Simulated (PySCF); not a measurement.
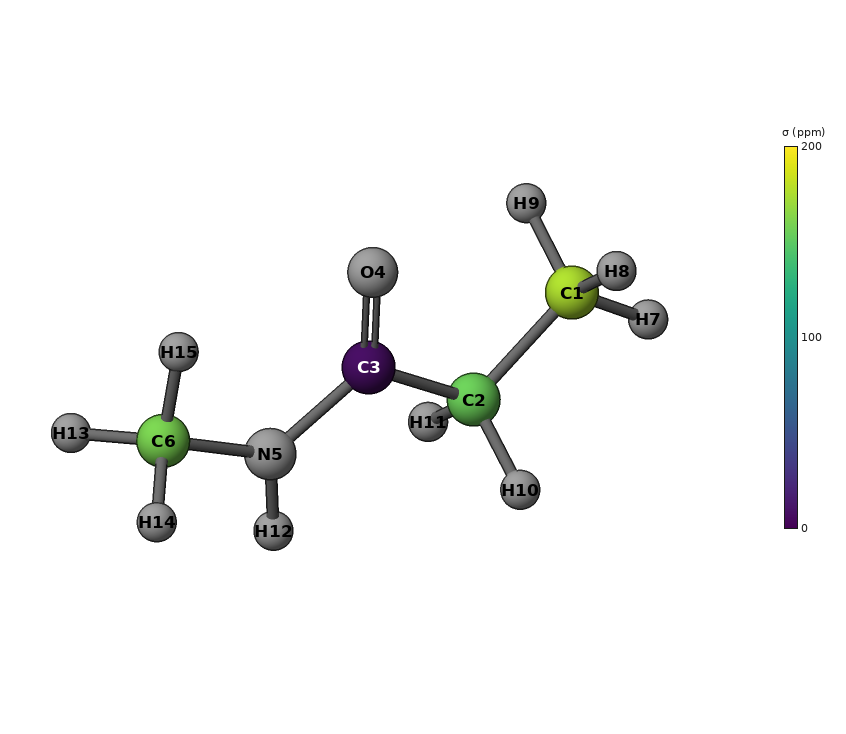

Atoms are coloured by their isotropic NMR shieldings (C only, the others grey). The computed structure is the end point of a PBE0-D3(BJ)/def2-SVP optimisation. No frequency run is at hand to confirm it as a minimum. Properties computed with GIAO PBE0/pcSseg-1 NMR shielding, non-relativistic, IEF-PCM acetonitrile (PySCF 2.14.0).

List the isotropic NMR shieldings of the C atoms.

```json
{"atom": "C1", "σ (ppm)": "175.2"}
{"atom": "C2", "σ (ppm)": "155.2"}
{"atom": "C3", "σ (ppm)": "8.6"}
{"atom": "C6", "σ (ppm)": "160.0"}
```

Time and hardware: the PBE0/pcSseg-1 NMR shielding run behind this needed 43 s (wall time) on one thread of Intel Xeon at 2.5 GHz. Shared host.
